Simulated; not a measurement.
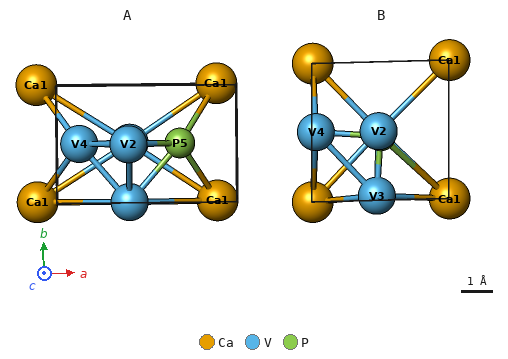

Two geometries of solid CaV3P (built on the cubic perovskite type) (coarse preliminary run), drawn at one scale. One is the start of a relaxation, the other its converged end. The picture is a ball-and-stick view of the cell of the calculation, reduced to other axes, seen along the c axis. Lengths and directions refer to the drawn axes.

The calculation used DFT PBE, scalar-relativistic, plane waves, PAW. Set-up: plane-wave cutoff 420 eV; k-point mesh 6 × 6 × 6; occupations gaussian; smearing width 0.1 eV; collinear spin; cell and atoms relaxed; force threshold 0.015 eV/Å; at most 120 steps.

Q: Which geometry has the lower energy?

A: Structure A is the relaxed one. The largest move relative to the cell is that of P5, 1.07 Å roughly along +a. Largest moves by element: P 1.07 Å, Ca 0.70 Å, V 0.57 Å. The volume changes by −7.7 %, with a 4.444 → 5.841 Å (+31.4 %), b 4.495 → 3.802 Å (−15.4 %), c 4.585 → 3.803 Å (−17.1 %), α 88.5° → 90.0°, β 88.5° → 90.0°, γ 88.5° → 90.0°. Near-neighbour distances that change, for instance: Ca1–P5 4.158 → 2.939 Å, V4–P5 2.101 → 3.266 Å, Ca1–P5 (another image) 3.934 → 2.939 Å, Ca1–P5 (another image) 3.842 → 2.939 Å. New bonds form, among them: V2–V3 (3.24 → 2.69 Å), V2–V3 (3.29 → 2.69 Å), V2–V3 (3.41 → 2.69 Å), V2–V4 (3.01 → 2.50 Å). Among the angles between lasting bonds that change: V2–P5–V2 171.7° → 98.1°, V3–P5–V3 168.3° → 98.1°, Ca1–V4–Ca1 176.2° → 125.4°. The space group (tolerance 0.01 Å) goes from P1 (No. 1) to P4mm (No. 99). The energy falls by 650 meV per atom in 18 accepted moves (22 points after the start). The largest force component goes from 6.9 to 0.0059 eV/Å. Pressure: 8.14 GPa at the start and −0.02 GPa at the end. The line search rejected the trial step at point 10 of the run. At 3 points the geometry stayed and the basis and grid were re-selected for the new cell (energy shift of 25.8 meV per atom at most each time). The program noted that the starting moments weren't kept.

Run time: the PBE cell relaxation behind this (5 atoms in its input) took 14 min of wall time on one thread of AMD EPYC 9R45 (Zen 5), with a peak memory of 0.78 GiB. The command was `dft run input.yaml --threads 1 --pin off --max-ram 2560MiB --backend cpu --events-out ev --progress --plain --runs-dir out`. The host was shared, so the time is rough. The program was a development build.
